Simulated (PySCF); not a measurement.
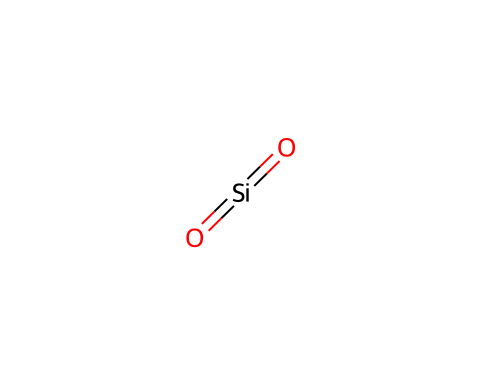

The picture comes from a calculation with PySCF.

Skeletal drawing of a molecule.

### Give its SMILES.

O=[Si]=O

### What is the molecular formula?

SiO2.

### An optimisation with PBE/def2-TZVP gave a structure of which point group?

D∞h.

Run time: the PySCF run behind this (3 atoms in its input) needed 7.7 s on 2 threads of Arm Neoverse V2. The host was shared with other jobs.
